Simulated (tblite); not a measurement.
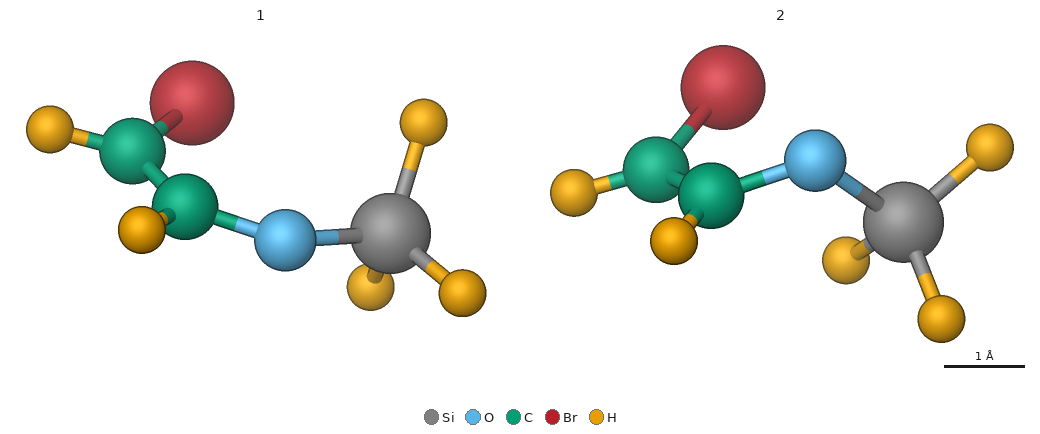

Two geometries of C$_{2}$H$_{5}$BrOSi, drawn at one scale. One is the start of a relaxation, the other its converged end. Style: ball-and-stick. Shown from a free direction.

The calculation used GFN2-xTB geometry optimisation, gas phase (tblite 0.8.0). 

Which one is relaxed?

Structure 1 is the relaxed one. The largest move after the best rigid fit is that of the O atom, 1.02 Å. By element the largest moves are O 1.02 Å, H 0.86 Å, Br 0.30 Å, C 0.25 Å, Si 0.17 Å. Some distances before and after: Br–Si 3.156 → 3.360 Å, O–Si 1.747 → 1.641 Å, C–O 1.375 → 1.323 Å, Br–C 1.912 → 1.888 Å. Bond angles that change, for instance: Si–O–C 115.8° → 137.8°, O–C–C 115.9° → 129.8°, O–C–H 123.8° → 112.5°. Among other motions, groups turn about O–Si by about 90°, C–O by about 70°. After 81 geometry steps the energy has fallen by 15.3 kcal/mol. Cost: 0.65 s on 1 thread of Arm Neoverse N1 (shared host).
